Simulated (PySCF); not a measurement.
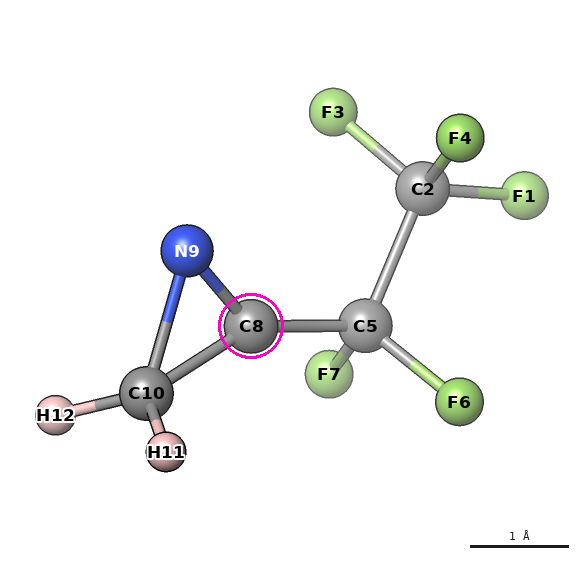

Orthographic view. Atoms fade into the background with distance from the viewer. The geometry was computed by an optimisation with PBE0-D3(BJ)/def2-SVP. No frequency run is at hand to confirm it as a minimum.

Q: Name the neighbours of the circled atom.

A: The circled atom is C8; it is bonded to C5, N9, C10.

Q: Which atom is nearest the viewer?

A: H11, 2.0 Å in front of the mean position.

Q: What is the shortest path along bonds from the circled atom to F4?

A: C8–C5–C2–F4, 3 bonds; through space the two are 2.89 Å apart.

Q: Of C5 and C8, which is nearer the viewer?

A: C8; the bond to C5 points away from the viewer, so it looks shorter than its 1.49 Å.

The PBE0-D3(BJ)/def2-SVP geometry optimisation behind this (12 atoms in its input) took 4.3 min (wall time) on one thread of Arm Neoverse N1, with a peak memory of 0.59 GiB. The host was shared, so the time is rough.
